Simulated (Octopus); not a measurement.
# TlCl (SMILES [Cl][Tl]) at SVWN5 (scalar, in the pseudopotentials, sg15 potentials, pseudopotentials sg15, grid spacing 0.19 angstrom)

Aim: the vertical singlet–triplet gap of TlCl at SVWN5 (scalar, in the pseudopotentials, sg15 potentials, pseudopotentials sg15, grid spacing 0.19 angstrom), from 2 runs. 

The results are computed with Octopus 16.4.

5 further runs of the same task are left out: 3 that didn't finish, 2 set aside as unsound or not needed.

## 1. The molecule

TlCl has 2 atoms, charge 0, and is taken as a singlet. As SMILES, `[Cl][Tl]`. Geometry: the measured bond length.

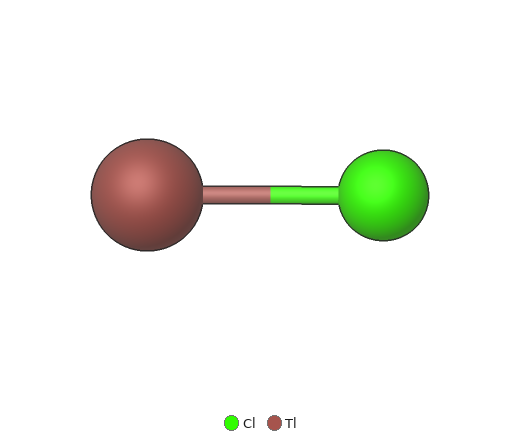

Viewed from a chosen angle; chlorine green, thallium brown.

## 2. Energy and forces at SVWN5 (scalar, in the pseudopotentials, sg15 potentials, pseudopotentials sg15, grid spacing 0.19 angstrom)

geometry.xyz

```xyz
2

Cl     0.000000     0.000000    -1.242413
Tl     0.000000     0.000000     1.242413
```

Launch:

```
OMP_NUM_THREADS=1 octopus > gs.log
```

Output:

```text
Version                : 16.4
************************** Calculation Mode **************************
Input: [CalculationMode = gs]
Input: [SpinComponents = unpolarized]
******************************* Space ********************************
Octopus will run in 3 dimension(s).
Octopus will treat the system as periodic in 0 dimension(s).
Input: [AllElectronType = no]
Input: [PseudopotentialSet = sg15]
Reading Coordinates from geometry.xyz
****************************** Species *******************************
  Species 'Cl'
    type             : pseudopotential
    file format      : UPF2
    valence charge   : 7.0
    atomic number    :  17
    form on file     : kleinman-bylander
    lmax             : 1
    llocal           : -1
    projectors per l : 2
    total projectors : 4
    application form : kleinman-bylander
    orbitals         :  0
    bound orbitals   :  0
  Species 'Tl'
    type             : pseudopotential
    file format      : UPF2
    valence charge   : 13.0
    atomic number    :  81
    form on file     : kleinman-bylander
    lmax             : 3
    llocal           : -1
    projectors per l : 2
    total projectors : 8
    application form : kleinman-bylander
    orbitals         :  0
    bound orbitals   :  0
***************************** Symmetries *****************************
Symmetry elements : (Cinf) (sigma)
Symmetry group    : Cinfv
[... 20 lines left out ...]
** Warning:
[... 56 lines left out ...]
** Warning:
[... 11 lines left out ...]
Converged eigenvectors: 0
#  State  Eigenvalue [eV]  Occupation    Error
[... 9 lines left out ...]
Converged eigenvectors: 0
#  State  Eigenvalue [eV]  Occupation    Error
[... 51 lines left out ...]
 ediff =        5.32E-04 abs_dens =  1.19E-03 rel_dens =  5.95E-05
*********************** SCF CYCLE ITER #   18 ************************
 etot  = -1.71244009E+03 abs_ev   =  1.38E-04 rel_ev   =  5.35E-07
 ediff =        5.94E-04 abs_dens =  6.92E-04 rel_dens =  3.46E-05
*********************** SCF CYCLE ITER #   19 ************************
 etot  = -1.71243081E+03 abs_ev   =  6.05E-03 rel_ev   =  2.34E-05
 ediff =        3.41E-04 abs_dens =  3.00E-04 rel_dens =  1.50E-05
*********************** SCF CYCLE ITER #   20 ************************
 etot  = -1.71242077E+03 abs_ev   =  4.62E-03 rel_ev   =  1.79E-05
 ediff =        3.69E-04 abs_dens =  1.26E-04 rel_dens =  6.30E-06
*********************** SCF CYCLE ITER #   21 ************************
 etot  = -1.71242239E+03 abs_ev   =  9.55E-04 rel_ev   =  3.69E-06
 ediff =        5.95E-05 abs_dens =  2.39E-05 rel_dens =  1.19E-06
*********************** SCF CYCLE ITER #   22 ************************
 etot  = -1.71242298E+03 abs_ev   =  2.87E-04 rel_ev   =  1.11E-06
 ediff =        2.18E-05 abs_dens =  1.43E-05 rel_dens =  7.14E-07
Converged eigenvectors: 0
#  State  Eigenvalue [eV]  Occupation    Error
      1      -19.028682    2.000000   ( 2.7E-07)
      2      -16.006214    2.000000   ( 6.3E-07)
      3      -15.995892    2.000000   ( 1.1E-06)
[... 6 lines of this table left out ...]
     10       -6.632267    2.000000   ( 1.1E-06)
                                                                     ^
*********************** SCF CYCLE ITER #   23 ************************
 etot  = -1.71242328E+03 abs_ev   =  1.91E-04 rel_ev   =  7.40E-07
 ediff =        1.10E-05 abs_dens =  7.19E-06 rel_dens =  3.59E-07
Converged eigenvectors: 0
#  State  Eigenvalue [eV]  Occupation    Error
      1      -19.028695    2.000000   ( 1.6E-07)
      2      -16.006218    2.000000   ( 5.6E-07)
      3      -15.995895    2.000000   ( 1.0E-06)
[... 6 lines of this table left out ...]
     10       -6.632277    2.000000   ( 7.8E-07)
                                                                     ^
Info: SCF converged in   23 iterations
** Warning:
**   Some of the states are not fully converged!
Info: Number of matrix-vector products:       2341
Octopus emitted 3 warnings.
```

Wall time 20 s (1 thread of Arm Neoverse V1, shared host); peak memory 0.1 GiB.

## 3. The triplet at the same level

geometry.xyz is that of step 2.

Launch:

```
OMP_NUM_THREADS=1 octopus > gs.log
```

Output:

```text
Version                : 16.4
************************** Calculation Mode **************************
Input: [CalculationMode = gs]
Input: [SpinComponents = polarized]
******************************* Space ********************************
Octopus will run in 3 dimension(s).
Octopus will treat the system as periodic in 0 dimension(s).
Input: [AllElectronType = no]
Input: [PseudopotentialSet = sg15]
Reading Coordinates from geometry.xyz
****************************** Species *******************************
  Species 'Cl'
    type             : pseudopotential
    file format      : UPF2
    valence charge   : 7.0
    atomic number    :  17
    form on file     : kleinman-bylander
    lmax             : 1
    llocal           : -1
    projectors per l : 2
    total projectors : 4
    application form : kleinman-bylander
    orbitals         :  0
    bound orbitals   :  0
  Species 'Tl'
    type             : pseudopotential
    file format      : UPF2
    valence charge   : 13.0
    atomic number    :  81
    form on file     : kleinman-bylander
    lmax             : 3
    llocal           : -1
    projectors per l : 2
    total projectors : 8
    application form : kleinman-bylander
    orbitals         :  0
    bound orbitals   :  0
***************************** Symmetries *****************************
Symmetry elements : (Cinf) (sigma)
Symmetry group    : Cinfv
[... 19 lines left out ...]
** Warning:
[... 47 lines left out ...]
** Warning:
[... 13 lines left out ...]
** Warning:
[... 18 lines left out ...]
Converged eigenvectors: 0
#  State  Spin  Eigenvalue [eV]  Occupation    Error
[... 5 lines left out ...]
  [output of 1 eigenvalues skipped: maximum error = 3.3E+00]
[... 15 lines left out ...]
Converged eigenvectors: 0
#  State  Spin  Eigenvalue [eV]  Occupation    Error
[... 97 lines left out ...]
Converged eigenvectors: 0
#  State  Spin  Eigenvalue [eV]  Occupation    Error
[... 5 lines left out ...]
  [output of 2 eigenvalues skipped: maximum error = 1.5E-07]
      5    dn      -15.865815    1.000000   ( 4.2E-07)
      6    dn      -15.791552    1.000000   ( 3.0E-07)
      7    up      -11.483133    1.000000   ( 1.0E-07)
[... 8 lines of this table left out ...]
     11    dn       -2.458613    0.000000   ( 1.5E-06)
                                                                   ^
Total Magnetic Moment:
 mz =   2.000000
Local Magnetic Moments (sphere radius [A] =   1.242):
 Ion                    mz
   1        Cl       0.493067
   2        Tl       0.368897
*********************** SCF CYCLE ITER #   31 ************************
 etot  = -1.70817647E+03 abs_ev   =  1.79E-05 rel_ev   =  6.62E-08
 ediff =        1.26E-06 abs_dens =  1.43E-05 rel_dens =  7.16E-07
Converged eigenvectors: 0
#  State  Spin  Eigenvalue [eV]  Occupation    Error
      1    up      -21.095485    1.000000   ( 2.1E-07)
      1    dn      -20.476973    1.000000   ( 2.6E-07)
      2    up      -16.522733    1.000000   ( 5.5E-07)
[... 4 lines of this table left out ...]
      5    up      -16.105965    1.000000   ( 3.1E-07)
  [output of 2 eigenvalues skipped: maximum error = 1.7E-07]
      5    dn      -15.865814    1.000000   ( 6.6E-07)
      6    dn      -15.791551    1.000000   ( 3.1E-07)
      7    up      -11.483131    1.000000   ( 1.0E-07)
[... 8 lines of this table left out ...]
     11    dn       -2.458614    0.000000   ( 2.3E-06)
                                                                   ^
Total Magnetic Moment:
 mz =   2.000000
Local Magnetic Moments (sphere radius [A] =   1.242):
 Ion                    mz
   1        Cl       0.493067
   2        Tl       0.368897
Info: SCF converged in   31 iterations
** Warning:
**   Some of the states are not fully converged!
Info: Number of matrix-vector products:       9444
Octopus emitted 4 warnings.
```

Run time: 66 s. Hardware: 1 thread of Arm Neoverse V1, shared host; peak memory 0.14 GiB.

## 4. Summary of results

At SVWN5 (scalar, in the pseudopotentials, sg15 potentials, pseudopotentials sg15, grid spacing 0.19 angstrom):

| quantity | value |
| --- | --- |
| singlet: total energy | -62.93040 Eh |
| singlet: dipole moment | 4.11 D |
| singlet: HOMO energy | -6.63 eV |
| triplet: total energy | -62.77433 Eh |
| triplet: dipole moment | 1.21 D |
| triplet: HOMO energy (highest over α and β) | -2.94 eV |
| vertical energy of the triplet above the singlet | 4.247 eV |

In words: At this shape the triplet lies 4.25 eV (410 kJ/mol) above the singlet.
